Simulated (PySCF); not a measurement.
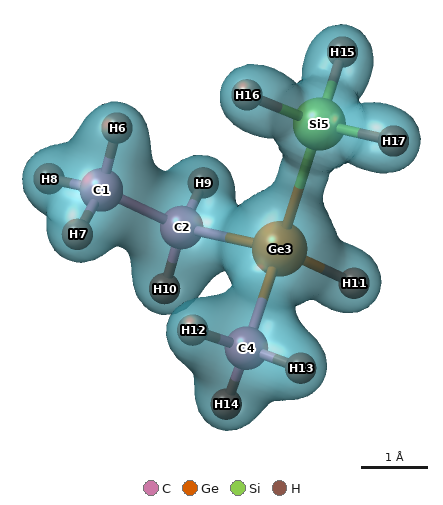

*C3H12GeSi. Isosurface of the total electron density at 0.5 e/Å³ (cyan), seen at an oblique angle.*

Geometry: GFN2-xTB.

Method: PBE0/def2-SVPD, SCF density, gas phase in PySCF 2.14.0.

Input

```
{"job": {"kind": "uv", "xc": "PBE0", "basis": "def2-SVPD", "nstates": 6, "ntriplets": 2}, "charge": 0, "multiplicity": 1}
C      2.058475    -0.322161    -0.223107
C      1.164694    -0.451834     1.002361
Ge    -0.744852    -0.021444     0.600746
C     -1.474513    -1.477320    -0.532624
Si    -1.031595     2.105432    -0.358153
H      2.025931     0.693499    -0.615924
H      1.733381    -1.000287    -1.010526
H      3.093751    -0.558542     0.019866
H      1.527995     0.213588     1.787555
H      1.228996    -1.466930     1.398419
H     -1.468014    -0.161844     1.939365
H     -1.005512    -1.468817    -1.513806
H     -2.545820    -1.363758    -0.677261
H     -1.297846    -2.451347    -0.083334
H     -0.470648     3.151300     0.497920
H     -0.356851     2.182421    -1.656762
H     -2.444568     2.410075    -0.584645
```

Run with:

```sh
OMP_NUM_THREADS=1 python probes_run.py task.json out
```

How is the density connected at this value?

At this value the surface is in one piece. It bridges the sampled C–C (1.52 Å), C–Ge (1.98 Å), Si–Ge (2.35 Å) and C–H (1.09 Å) contacts, where the density stays above the isovalue. On the grid the lowest density along these lines, outside the cores, is 1.6 e/Å³ (C–C, 1.52 Å), 0.82 e/Å³ (C–Ge, 1.98 Å), 0.62 e/Å³ (Si–Ge, 2.35 Å) and 1.8 e/Å³ (C–H, 1.09 Å).

The TDDFT PBE0/def2-SVPD run behind this (17 atoms in its input) needed 44 s of wall time on one thread of Arm Neoverse V1, with a peak memory of 0.91 GiB. The host was shared, so the time is rough.
